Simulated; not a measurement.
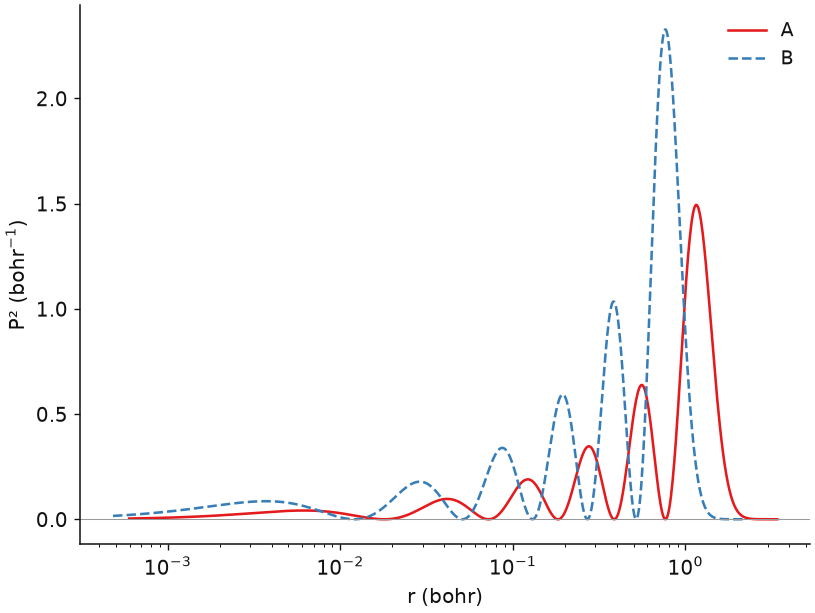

Two nuclei with the same 59 electrons, [Xe] 4f3 6s2 (high spin), were computed: Po²⁵⁺; Rf⁴⁵⁺. The calculation used the in-house radial solver at this level: scalar-relativistic Kohn-Sham, LDA (Slater exchange, Perdew-Wang correlation), spin-polarised, spherical densities, finite nucleus.

The plot shows P² of the 6s up orbital in both runs (large components where relativistic).

Question: Which curve belongs to which run?

Answer: A is Po²⁵⁺ (⟨r⟩ = 1.12 bohr, eigenvalue −474.1 eV); B is Rf⁴⁵⁺ (⟨r⟩ = 0.732 bohr, eigenvalue −1288 eV). The larger nuclear charge pulls the orbital in.

Of two timed runs behind this, the shorter took 0.25 s of wall time and the longer 0.27 s, on one thread (processor not recorded).
